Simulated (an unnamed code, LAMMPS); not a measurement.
The Lowdin charge (valence less population) computed for glassy 68SiO2-14MgO-11ZnO-7BaO (mol %).

Method: Kohn-Sham DFT, LDA, PAW (set soft_2), plane waves (unnamed code). Run with cutoff 420 eV, 1×1×1 k-mesh, Fermi-Dirac occupations, smearing width 0.025 eV. One k-point samples the zone, so gaps and level spacings can miss the band edges. Spin–orbit coupling is left out, which matters for the levels of the heavy elements.

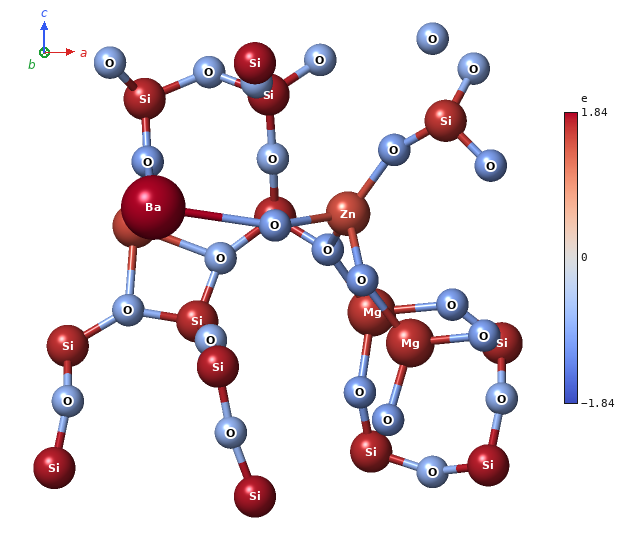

Atoms coloured by Lowdin charge (valence less population). Drawn is a slice 5 Å thick, seen along the normal of the ac plane. Bonds to atoms that aren't drawn are left out.

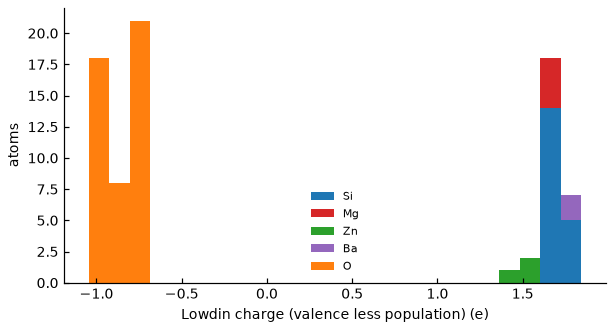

Lowdin charge (valence less population) as a stacked histogram.

**Question.** Describe the result.

Electrons move towards the most electronegative element, O, which turns negative. Of the Lowdin charge (valence less population) by atom, the largest in size is 1.84 e, on Ba28; means by element: Si 1.69, Mg 1.63, Zn 1.48, Ba 1.83, O -0.87.

Measured cost of this study's runs, whether or not they are used above (Ba2Mg4Zn3Si19O47, 75 atoms), on shared hosts:

| program | run | level | k-mesh | cutoff | hardware | runs | wall time |
| --- | --- | --- | --- | --- | --- | --- | --- |
| unnamed code | SCF and DOS | LDA | 1×1×1 | 420 eV | 8 threads of Arm Neoverse V2 | 6 | 6.3 to 8.4 s each |

[Hosts, paths, dates, database ids (printed as entryN), source tags and the programs' standing remarks are cut or masked in the printed files.]
